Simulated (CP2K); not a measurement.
System: CsLiCr₂Te₂S₃, space group Pm (No. 6) (cell built by us, not taken from a database).

Starting cell:
```xyz
9
Lattice="7.0568 0.0000 0.0000 0.0000 3.9806 0.0000 -2.6733 0.0000 8.6817" Properties=species:S:1:pos:R:3 pbc="T T T"
Cs   -0.4619    0.0000    3.2735
Li    3.9900    1.9903    6.8484
Cr   -1.6370    0.0000    8.2143
Cr    1.5865    1.9903    8.4356
Te    3.1793    0.0000    1.3257
Te    1.9223    0.0000    6.5020
S     4.3382    0.0000    5.9471
S    -0.4797    1.9903    7.3275
S     6.6521    1.9903    0.4651
```

Calculation (CP2K 2026.2): DFT in Gaussian orbitals with a plane-wave density, collinear spins; energies at scaled volumes of the given cell, shape and fractions fixed, counted from the fit's minimum, third-order Birch-Murnaghan fit. Level: PBE, collinear spin.

k mesh 4×7×3; occupations Fermi–Dirac; smearing width 0.05 eV; potentials GTH PBE with UZH TZVP basis (short range sets on d metals); density cutoff 6803 eV; program settings ngrids 5, basis sets Cs TZVP-MOLOPT-PBE-GTH-q9, basis sets Li TZVP-MOLOPT-PBE-GTH-q3, basis sets Cr TZVP-MOLOPT-SR-GTH-q14, basis sets Te TZVP-MOLOPT-PBE-GTH-q6.

What does the calculation give for the energy and pressure against volume? The volume takes the values 25.47, 26.01, 26.55, 27.10, 27.64, 28.18, 28.72 Å³/atom.

A third-order Birch–Murnaghan fit gives V0 = 27.57 Å³/atom, B0 = 43.6 GPa and B′ = 4.5. The energy is 25.04 meV/atom at volume 25.47 Å³/atom and 6.12 meV/atom at 28.72 Å³/atom; the lowest computed point is at volume 27.64 Å³/atom (0.06 meV/atom). The pressure falls from 4.13 GPa at volume 25.47 Å³/atom to −1.65 GPa at 28.72 Å³/atom, and changes sign near 27.57 Å³/atom.

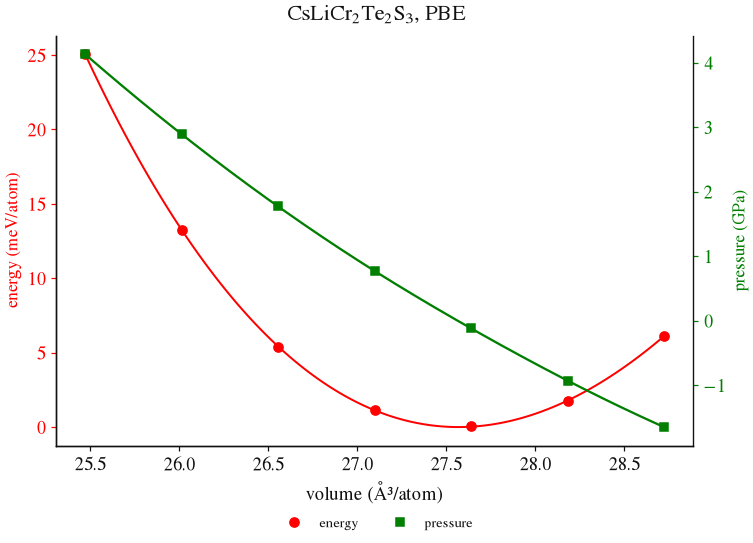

Caveats: shape and atomic fractions are frozen while scaling, which makes layered, chain and framework solids too stiff.

Time and hardware: the PBE equation of state behind this (9 atoms in its input) took 5.3 min of wall time on 6 threads of Intel Xeon 6975P-C (Granite Rapids). The host was shared with other jobs.
